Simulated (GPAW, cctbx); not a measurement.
# Spherical atoms fitted to a bonded crystal: Ca₃GeN

Ca₃GeN (space group Pm3̄m, No. 221), a = 4.823 Å. X-ray intensities were simulated from a density by PBE in GPAW (a 550 eV cutoff and 5 × 5 × 5 k-points), with known thermal motion and noise (60,000 counts for the strongest reflection, and 1 % on top), and then refined in cctbx with spherical atoms, as is usual. The goodness of fit tells how far the misfit exceeds the noise, for three ranges of the data; d is the spacing of the reflecting planes.

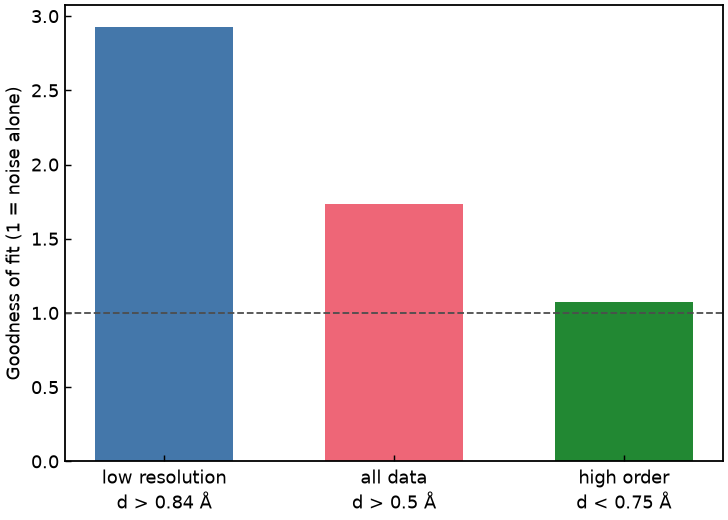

With the low-resolution data alone the goodness of fit is 2.9, with the high-order data 1.1. The shared and shifted outer electrons show at low angles; at high angles the cores do nearly all of the scattering, and they stay spherical. In all three fits the displacement parameters stay within 5 % or three standard uncertainties of the true ones.

| data | unique reflections | goodness of fit | R1 (%) |
| --- | --- | --- | --- |
| low resolution | 34 | 2.93 | 0.40 |
| all data | 129 | 1.73 | 0.37 |
| high order | 81 | 1.08 | 0.37 |

Whether Ca₃GeN takes this structure at room conditions isn't tested here.

Measured cost of the runs behind these results (Ca3GeN), on shared hosts:

| program | run | level | atoms | k-mesh | cutoff | hardware | runs | wall time |
| --- | --- | --- | --- | --- | --- | --- | --- | --- |
| GPAW | SCF and density | PBE | 5 | 5×5×5 | 550 eV | 4 MPI ranks of Arm Neoverse V2 | 1 | 7.6 s |
| cctbx | simulated reflections | – | – | – | – | 1 thread of Arm Neoverse V2 | 1 | 0.24 s |
| cctbx | refinement | – | – | – | – | 1 thread of Arm Neoverse V2 | 3 | 0.32 to 0.33 s each |

Each time is that of one step. Some steps read the files of earlier runs, which need not all be listed here.
